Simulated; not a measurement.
# CH₈N₂OSeSi: what the fields show

Input

```
crystal:
  periodic: [false, false, false]
  atoms:
    - { symbol: "N", position_ang: [-0.7117, -1.6776, 0.428] }
    - { symbol: Si, position_ang: [0.5244, -0.4118, 0.6323] }
    - { symbol: "N", position_ang: [2.09, -1.2159, 0.5568] }
    - { symbol: O, position_ang: [0.5202, 0.7917, -0.6317] }
    - { symbol: C, position_ang: [-0.6898, 1.592, -0.4877] }
    - { symbol: Se, position_ang: [-2.1819, 0.9156, -1.5174] }
    - { symbol: H, position_ang: [-0.5318, -2.4012, 1.0953] }
    - { symbol: H, position_ang: [-1.614, -1.1733, 0.7233] }
    - { symbol: H, position_ang: [-0.43843, -1.74348, -0.57329] }
    - { symbol: H, position_ang: [2.8463, -0.4661, 0.6835] }
    - { symbol: H, position_ang: [2.2105, -1.6167, -0.3682] }
    - { symbol: H, position_ang: [-0.9834, 1.7698, 0.6049] }
    - { symbol: H, position_ang: [-0.4995, 2.6289, -0.8937] }
    - { symbol: H, position_ang: [-1.3743, 0.9862, -2.7878] }
basis:
  gaussian: { orbitals: def2-SVP }
hamiltonian:
  xc: hf
relax:
  f_tol: 0.02
  max_steps: 50
output:
  orbitals: {}
```

Launched as:

```sh
dft run input.yaml --threads 2 --pin off --max-ram 3072MiB --backend cpu --events-out ev --progress --plain --runs-dir out
```

The fields are those of the run's last geometry, not of the input's.

Method: RHF/def2-SVP.

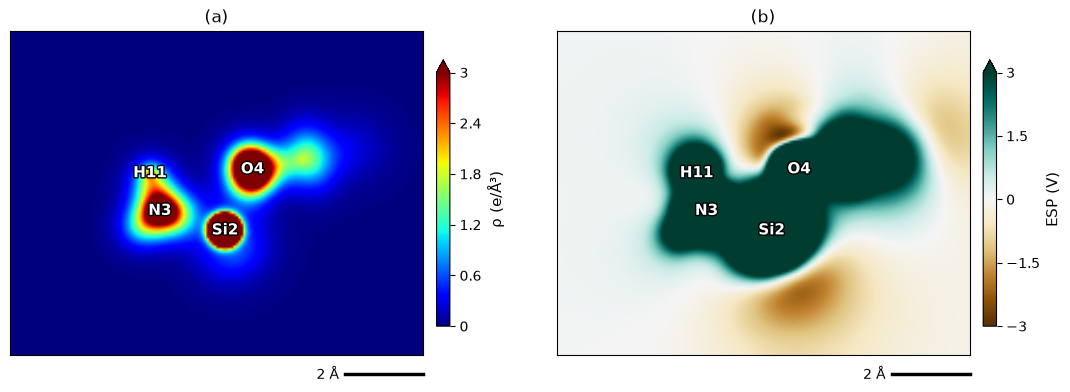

Figure 1. (a) electron density; (b) molecular electrostatic potential on the plane of atoms Si2, N3 and H11.

Q: Describe what can be read from this map.

A: The plane passes through Si, N, O and H nuclei. Si–O (1.73 Å): ρ at the midpoint is about 0.91 e/Å³. Si–N (1.74 Å): ρ at the midpoint is about 1.1 e/Å³. N–H (1.00 Å): ρ at the midpoint is about 2.8 e/Å³. In this plane, outside the dense part of the molecule, the potential is most negative (−2.6 V) near O4.

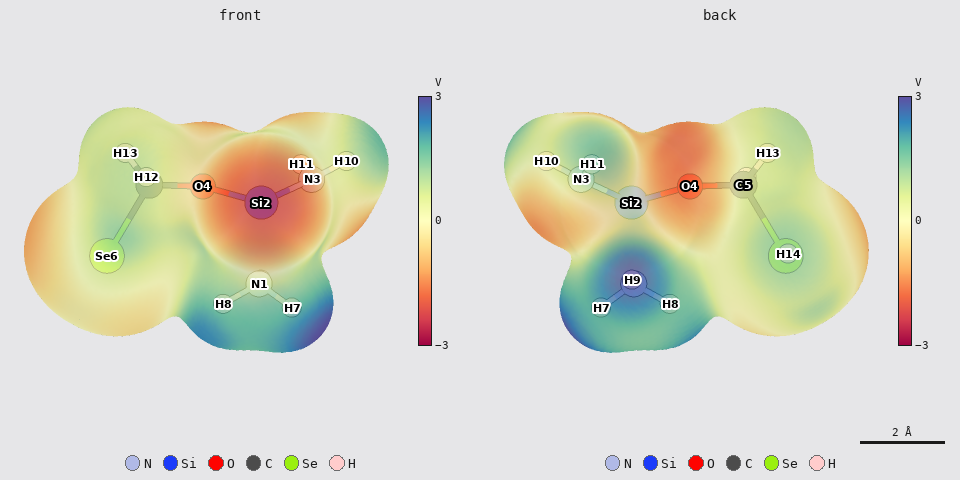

Figure 2. The electrostatic potential painted on the density surface at 0.004 e/bohr³, seen from the front and from behind; red is negative and blue positive.

Q: Which sites attract a positive test charge, and which a negative one?

A: A positive charge is drawn to the negative regions and a negative charge to the positive ones. The most negative region (about −2.2 V, or −51 kcal/mol for a unit charge) lies over Si2, the most positive (about +2.9 V, or +67 kcal/mol for a unit charge) over H7 and H9.

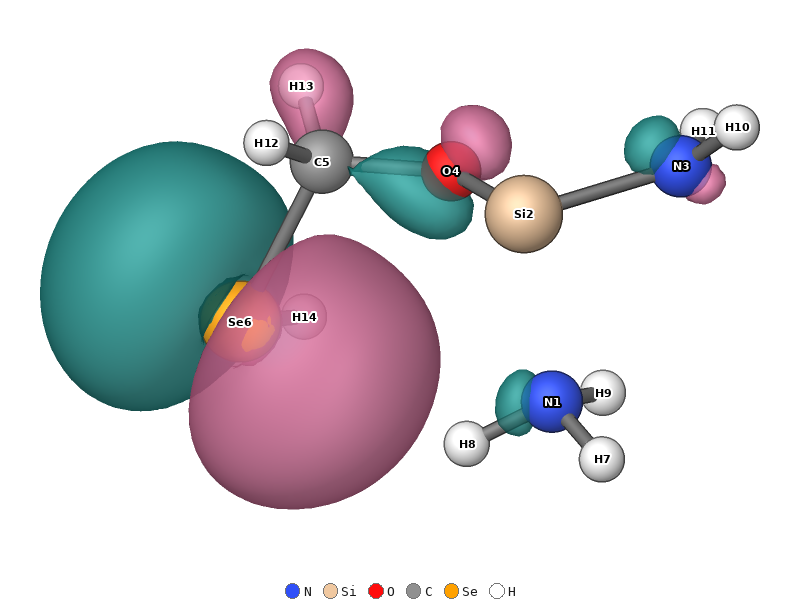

Figure 3. The HOMO−1 at ±0.08 Å⁻³ᐟ² (teal and pink are the two phases), seen at a tilt.

Q: Where does this orbital lie, and at what energy?

A: By Hirshfeld shares it lies mainly on Se6 (about 85 %); largely a lone pair of Se6. Its energy is −9.25 eV.

Cost: the run behind this (14 atoms in its input) took 77 s of wall time on 2 threads of Intel Xeon Platinum 8259CL (Skylake/Cascade Lake), with a peak memory of 0.47 GiB. The host was shared, so the time is rough. The program was a development build.
